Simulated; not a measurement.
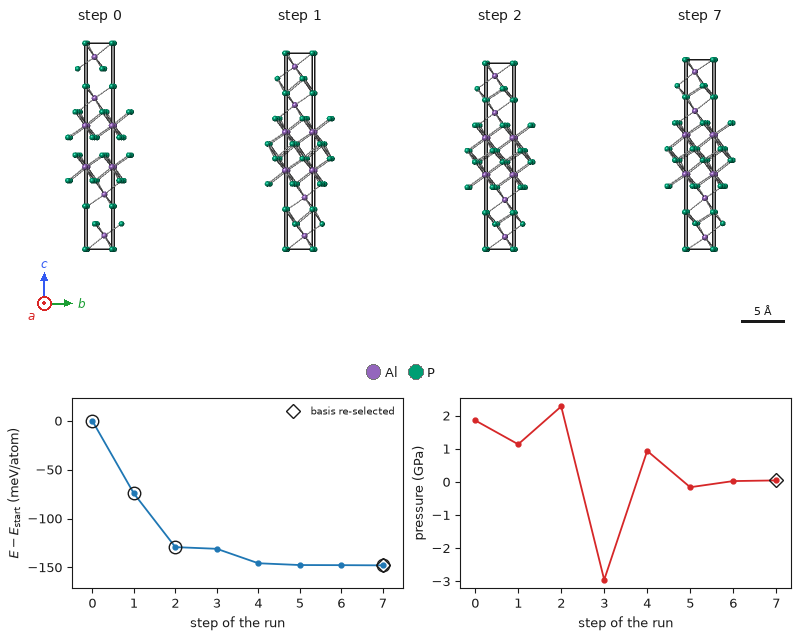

Frames of a relaxation of a crystal of Al2P3 (built on the tetradymite_166 type) (coarse preliminary run), marked on the history of the run. A ball-and-stick model of the conventional cell (3 times the calculation's cell), seen from a free direction. Lengths and directions refer to the drawn axes.

Case: tetradymite type (R-3m, No. 166).

The calculation used DFT PBE, scalar-relativistic, plane waves, PAW.

Input
```yaml
crystal:
  lattice:
    - [1.7285000421, 0.9979499646, 8.0124744867]
    - [-1.7285000421, 0.9979499646, 8.0124744867]
    - [0.0, -1.9958999292, 8.0124744867]
  atoms:
    - { symbol: Al, position: [0.4, 0.4, 0.4] }
    - { symbol: Al, position: [0.6, 0.6, 0.6] }
    - { symbol: P, position: [0.0, 0.0, 0.0] }
    - { symbol: P, position: [0.2095, 0.2095, 0.2095] }
    - { symbol: P, position: [0.7905, 0.7905, 0.7905] }
basis:
  ecutwfc: 420
kpoints:
  mp_grid: { grid: [6, 6, 6] }
hamiltonian:
  xc: pbe
scf:
  occupations: { method: gaussian, width: 0.1 }
  lower_state_search: "off"
output:
  forces: true
  stress: true
  eigenvalues: true
relax:
  adjacent_minimum: "off"
  f_tol: 0.04
  max_steps: 70
  cell: { stress_tol: 0.4 }
```

Command:
```bash
dft run input.yaml --threads 1 --pin off --max-ram 2560MiB --backend cpu --events-out ev --progress --plain --runs-dir out
```

> Describe the path.

The largest moves relative to the cell, 0.29 Å, are those of P4 and P5. P4 goes along −c. Largest moves by element: P 0.29 Å, Al 0.07 Å. The volume changes by −1.0 %, with a = b 3.457 → 3.587 Å (+3.7 %), c 24.037 → 22.107 Å (−8.0 %). Among the contacts that change: P4–P5 2.868 → 2.453 Å, Al1–P5 2.423 → 2.632 Å, Al1–P3 2.560 → 2.500 Å. Among the angles between lasting bonds that change: Al1–P3–Al1 85.0° → 91.6°, Al1–P3–Al2 95.0° → 88.4°, P3–Al2–P3 85.0° → 91.6°. The space group stays R-3m (No. 166). Over 6 accepted moves (7 points after the start) the energy falls by 148 meV per atom. Largest force component: 1.1 eV/Å at the start, 0.0093 eV/Å at the end. Pressure: 1.86 GPa at the start and 0.05 GPa at the end. The SCF was repeated once at an unchanged geometry on a basis and grid sized afresh for the cell, which shifted the energy by 0.2 meV per atom at most. Cost: 11 s on 1 thread of Intel(R) Xeon(R) 6975P-C (Granite Rapids) (shared host), peak memory 0.38 GiB. From step 0 to 1: P atoms move most (0.13 Å), volume −1.4 %, energy −74.3 meV per atom. From step 1 to 2: P atoms move most (0.15 Å), volume −2.2 %, energy −54.9 meV per atom. From step 2 to 7: Al atoms move most (0.09 Å), volume +2.6 %, energy −18.7 meV per atom.

```json
{"step": "0", "E − E(0), meV/atom": "0.00", "largest force component, eV/Å": "1.1419", "pressure, GPa": "1.86", "volume, Å³/atom": "16.585", "note": ""}
{"step": "1", "E − E(0), meV/atom": "-74.32", "largest force component, eV/Å": "1.0642", "pressure, GPa": "1.14", "volume, Å³/atom": "16.349", "note": ""}
{"step": "2", "E − E(0), meV/atom": "-129.24", "largest force component, eV/Å": "0.8518", "pressure, GPa": "2.28", "volume, Å³/atom": "15.995", "note": ""}
{"step": "3", "E − E(0), meV/atom": "-130.98", "largest force component, eV/Å": "0.5675", "pressure, GPa": "-2.95", "volume, Å³/atom": "17.159", "note": ""}
{"step": "4", "E − E(0), meV/atom": "-145.76", "largest force component, eV/Å": "0.1392", "pressure, GPa": "0.94", "volume, Å³/atom": "16.287", "note": ""}
{"step": "5", "E − E(0), meV/atom": "-147.59", "largest force component, eV/Å": "0.0542", "pressure, GPa": "-0.16", "volume, Å³/atom": "16.437", "note": ""}
{"step": "6", "E − E(0), meV/atom": "-147.70", "largest force component, eV/Å": "0.0093", "pressure, GPa": "0.03", "volume, Å³/atom": "16.417", "note": ""}
{"step": "7", "E − E(0), meV/atom": "-147.91", "largest force component, eV/Å": "0.0093", "pressure, GPa": "0.05", "volume, Å³/atom": "16.417", "note": "same geometry, new basis"}
```
